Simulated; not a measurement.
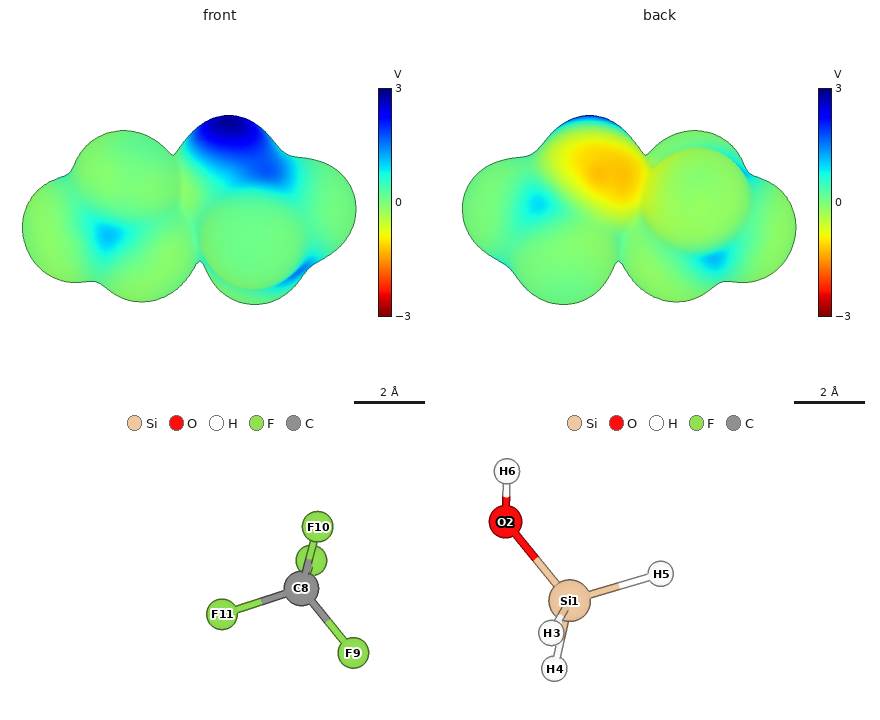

H4OSi···CF4 (SMILES [SiH3]O.FC(F)(F)F). The electrostatic potential painted on the density surface at 0.002 e/bohr³, seen from the front and from behind; the colour scale runs from red (negative) to blue (positive). The bare structure is drawn below in the same view.

Geometry: PBE0-D4/def2-TZVP.

These are results of RKS PBE0-D4/def2-TZVPPD, not measurements.

Input file:

```
crystal:
  periodic: [false, false, false]
  atoms:
    - {symbol: Si, position_ang: [-0.230814, -0.223171, -2.010002]}
    - {symbol: O, position_ang: [0.973436, 0.304284, -1.013990]}
    - {symbol: H, position_ang: [-0.707274, -1.579455, -1.624063]}
    - {symbol: H, position_ang: [-1.330674, 0.757610, -1.871447]}
    - {symbol: H, position_ang: [0.221369, -0.281469, -3.427356]}
    - {symbol: H, position_ang: [1.778739, -0.212706, -0.976134]}
    - {symbol: F, position_ang: [0.269944, 1.473892, 1.934459]}
    - {symbol: C, position_ang: [-0.139360, 0.249595, 2.180925]}
    - {symbol: F, position_ang: [-1.125454, -0.065216, 1.364471]}
    - {symbol: F, position_ang: [0.858572, -0.596869, 2.015390]}
    - {symbol: F, position_ang: [-0.568383, 0.173405, 3.427747]}
basis:
  gaussian: {orbitals: "def2-TZVPPD.json"}
hamiltonian: {xc: pbe0, dispersion: d4}
output: {orbitals: {seedname: orbitals}}
```

Launched as:

```sh
dft run in.yaml --threads 2 --pin off --events-out ev --progress --plain --max-ram 22528MiB --backend cuda --devices 0, --max-vram 18GiB
```

**Which sites attract a positive test charge, and which a negative one?**

A positive charge is drawn to the negative regions and a negative charge to the positive ones. The most negative region (about −1.2 V) lies over O2, the most positive (about +2.7 V) over H6. O2 is a likely acceptor of a hydrogen bond.

Cost: the PBE0-D4/def2-TZVPPD run behind this (11 atoms in its input) took 2.8 s (wall time) on one NVIDIA H100 GPU, with 2 threads of AMD EPYC 7R13. The host and GPU were shared, so the time is rough. The program was a development build.
